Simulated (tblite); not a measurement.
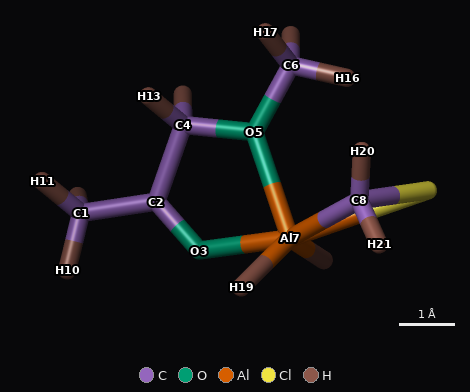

*The structure (stick view, seen at a tilt; atoms are numbered from 1 in the order of the input). Sticks mark near contacts.*

# Frequency calculation of C5H12AlClO2

System: C5H12AlClO2.
Method: GFN2-xTB harmonic vibrations, gas phase (tblite 0.8.0).

It belongs to a series of runs on one base structure; here: H on C replaced by COCH3.

**The input**
```
{"job": {"kind": "ir", "xc": "GFN2-xTB", "basis": "xTB"}, "charge": 0, "multiplicity": 1}
C     -3.134219    -0.810283    -0.037561
C     -1.662970    -0.564870    -0.133338
O     -0.852678    -1.381437    -0.546808
C     -1.112233     0.780521     0.285932
O      0.277629     0.694761     0.097588
C      0.951782     1.917433     0.318329
Al     1.039836    -1.188547    -0.439479
C      2.841858    -0.759759     0.474781
Cl     3.402904    -0.062496    -1.083182
H     -3.338585    -1.864889    -0.200597
H     -3.515775    -0.506253     0.935030
H     -3.656416    -0.230489    -0.798842
H     -1.356421     0.993408     1.336558
H     -1.542418     1.575442    -0.340879
H      0.527389     2.707602    -0.309038
H      1.990916     1.760556     0.039430
H      0.885755     2.212478     1.370127
H      0.970484    -1.100835    -2.004014
H      0.664052    -2.437283     0.483388
H      3.161135    -0.058428     1.249708
H      3.449054    -1.659687     0.611801
```

The first line tells a small driver script what to run in tblite; the rest is the geometry in Å.

Command:
```bash
OMP_NUM_THREADS=1 python <driver script> task.json out
```

**What the program printed**
```
mode    cm-1     km/mol
  1      38.1      4.28
  2      56.3      0.03
  3      67.8      0.48
  4      94.7      7.82
  5     105.8      1.16
  6     144.9      2.88
  7     170.6      8.42
  8     180.2      5.48
  9     222.2      3.97
 10     228.6      3.95
 11     259.1      2.38
 12     283.6      1.54
 13     386.9     29.67
 14     400.9      5.23
 15     425.0     11.27
 16     454.3     13.46
 17     461.7      1.34
 18     548.6     46.80
 19     598.1     18.20
 20     658.8    213.85
 21     668.2    160.46
 22     792.4     25.37
 23     845.4    177.78
 24     887.2     75.25
 25     890.0      0.24
 26     974.3    105.74
 27    1017.7     14.68
 28    1028.3      5.67
 29    1072.9      1.97
 30    1113.7     67.41
 31    1132.8      0.91
 32    1139.9      6.54
 33    1155.2     11.92
 34    1173.0     11.09
 35    1196.8     69.23
 36    1297.2     44.74
 37    1376.8     26.53
 38    1399.7     11.11
 39    1440.9      2.77
 40    1445.2     13.59
 41    1448.7      1.91
 42    1449.1     15.19
 43    1470.0      4.17
 44    1471.7      5.31
 45    1535.9    154.48
 46    1634.1    124.40
 47    1661.4    107.95
 48    2863.6     18.85
 49    2890.6     33.44
 50    2919.6     26.41
 51    2935.2     36.79
 52    2949.3     21.85
 53    2958.9     26.94
 54    2998.4      8.50
 55    3025.6     14.60
 56    3042.6     10.62
 57    3060.9      3.49
```

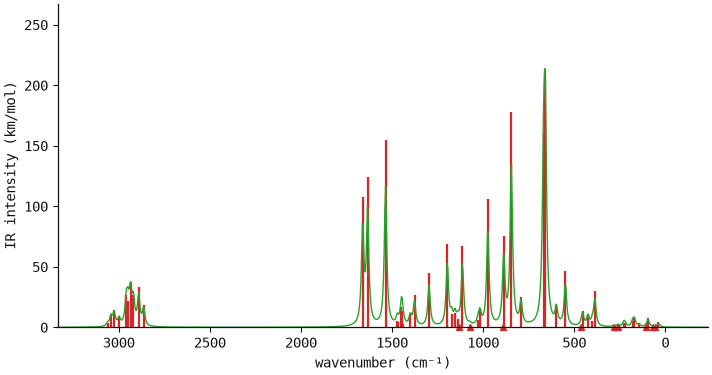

*Harmonic infrared spectrum, unscaled: sticks (degenerate modes added up, dark ones marked on the axis) with a Lorentzian envelope of 16 cm⁻¹ full width, scaled to the tallest stick.*

57 modes from 38 to 3061 cm⁻¹, none imaginary. The strongest line is at 659 cm⁻¹ (214 km/mol).

**Results in brief**

| quantity | value |
| --- | --- |
| outcome | converged |
| total energy | −832.4830 eV |
| zero-point energy | 97.4240 kcal/mol |
| hardware | 1 CPU thread, shared host |
| wall time | 1.1 s |
| peak memory | 0.17 GiB |

Hardware used: one thread of Arm Neoverse V1. The machine was shared with other jobs.
